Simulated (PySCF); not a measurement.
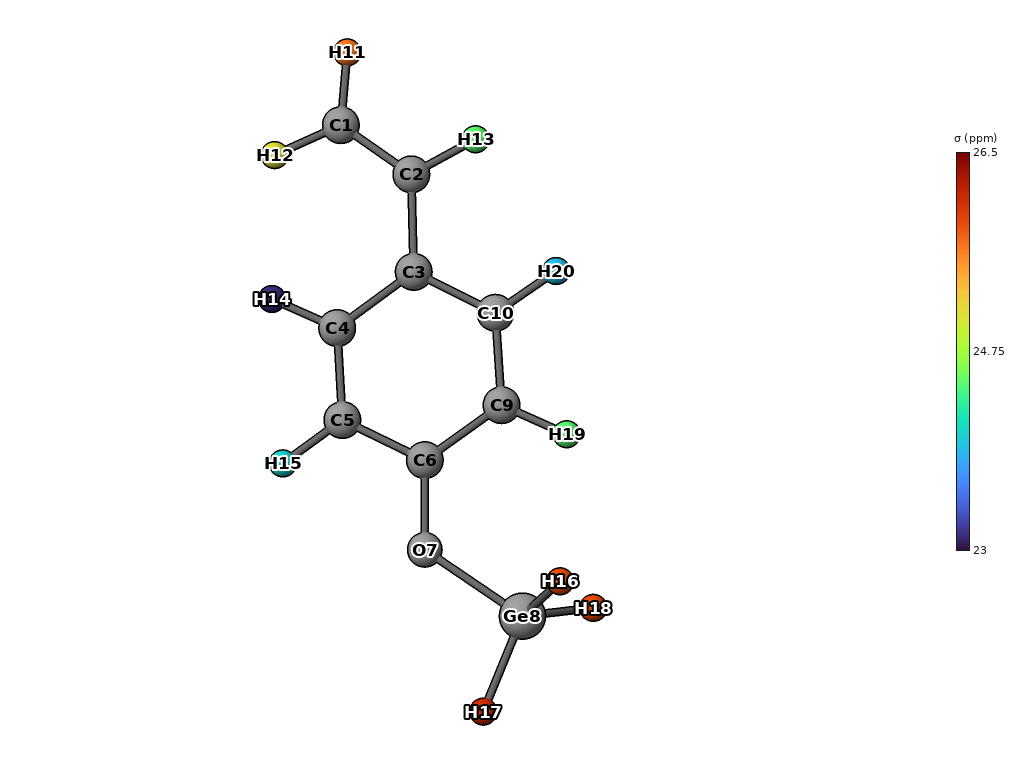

Atoms are coloured by their isotropic NMR shieldings (H only, the others grey). Computed geometry: PBE0-D3(BJ)/def2-SVP optimisation. No frequency run is at hand to confirm it as a minimum. Method: GIAO PBE0/pcSseg-1 NMR shielding, non-relativistic, IEF-PCM dimethylsulfoxide (PySCF 2.14.0).

Which H atom is the most shielded (lowest chemical shift)?

Answer. H17 (26.06 ppm).

Which H atom is the least shielded (highest chemical shift)?

Answer. H14 (23.14 ppm).

How wide is the range of H shifts?

Answer. 2.92 ppm.

Give the isotropic NMR shieldings of the H atoms atom by atom.

```json
{"atom": "H11", "σ (ppm)": "25.66"}
{"atom": "H12", "σ (ppm)": "25.07"}
{"atom": "H13", "σ (ppm)": "24.49"}
{"atom": "H14", "σ (ppm)": "23.14"}
{"atom": "H15", "σ (ppm)": "24.03"}
{"atom": "H16", "σ (ppm)": "25.85"}
{"atom": "H17", "σ (ppm)": "26.06"}
{"atom": "H18", "σ (ppm)": "25.88"}
{"atom": "H19", "σ (ppm)": "24.47"}
{"atom": "H20", "σ (ppm)": "23.90"}
```

Time and hardware: the PBE0/pcSseg-1 NMR shielding run behind this (20 atoms in its input) took 2.6 min of wall time on one thread (processor not recorded).
